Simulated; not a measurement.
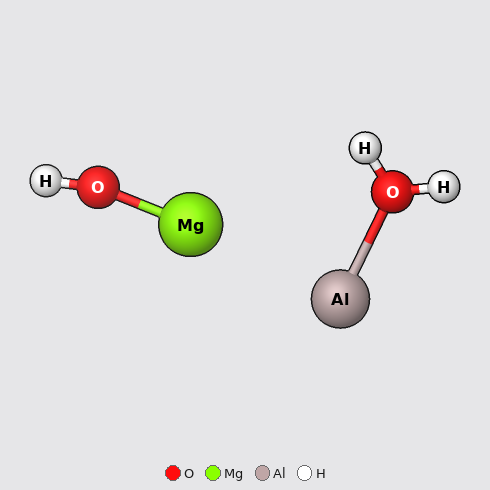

The computed structure is the end point of a PBE0-D4/def2-TZVP optimisation. No frequency run is at hand to confirm it as a minimum. Level of theory: RKS r2SCAN-D4/def2-TZVPP.

Predict the main results.

The species is AlH₃MgO₂.
- dispersion correction: −2.5 kJ/mol

Timing: the r2SCAN-D4/def2-TZVPP run behind this (7 atoms in its input) took 4.1 s of wall time on 2 threads of Arm Neoverse V1. The host was shared, so the time is rough. The program was a development build.
